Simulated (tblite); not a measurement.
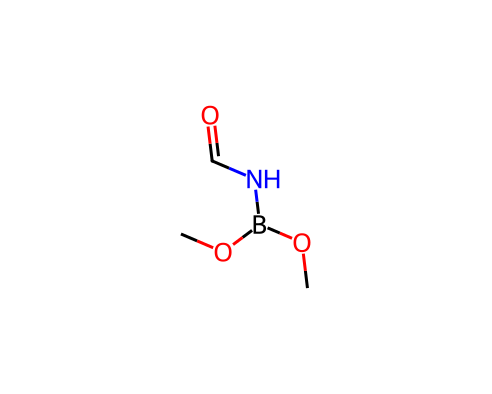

Figure made from data computed with tblite.

### Transcribe the drawing into SMILES.

COB(NC=O)OC

### Give the formula, hydrogens included.

C3H8BNO3.

### An optimisation with GFN2-xTB gave a structure of which point group?

C1. Other conformers may differ.

The GFN2-xTB harmonic vibrations run behind this (16 atoms in its input) took 0.35 s of wall time on one thread of Arm Neoverse V2, with a peak memory of 0.18 GiB. The host was shared, so the time is rough.
